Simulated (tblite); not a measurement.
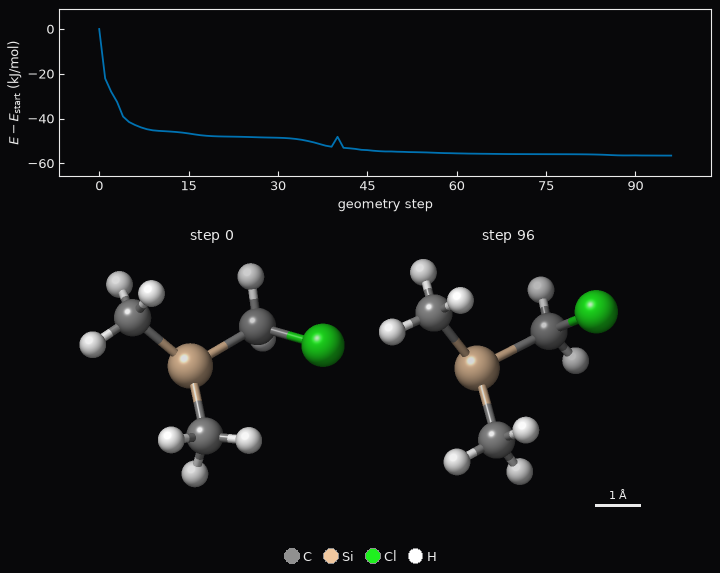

First and last geometry of a relaxation of C3H8ClSi (multiplicity 2), with the history of the run. The picture is a ball-and-stick view, seen at a tilt.

Theory: GFN2-xTB geometry optimisation, gas phase in tblite 0.8.0. 

Question: Read the history and describe the run.

Answer: It converged. The Cl atom moves most after the best rigid fit: 0.97 Å. By element the largest moves are Cl 0.97 Å, H 0.82 Å, Si 0.27 Å, C 0.24 Å. Among the contacts that change: C–Si 1.822 → 1.903 Å, C–Si 1.847 → 1.916 Å, C–Cl 1.755 → 1.809 Å, C–H 1.126 → 1.087 Å. Among the angles between lasting bonds that change: Si–C–H 116.3° → 110.0°, Si–C–H 107.0° → 113.0°, C–Si–C 115.1° → 109.4°. Among other motions, groups turn about C–Si by about 45°, C–Si by about 45°. The energy falls by 56.5 kJ/mol in 96 geometry steps.

The GFN2-xTB geometry optimisation behind this (13 atoms in its input) needed 0.47 s (wall time) on one thread of Arm Neoverse V2, with a peak memory of 0.18 GiB. The host was shared, so the time is rough.
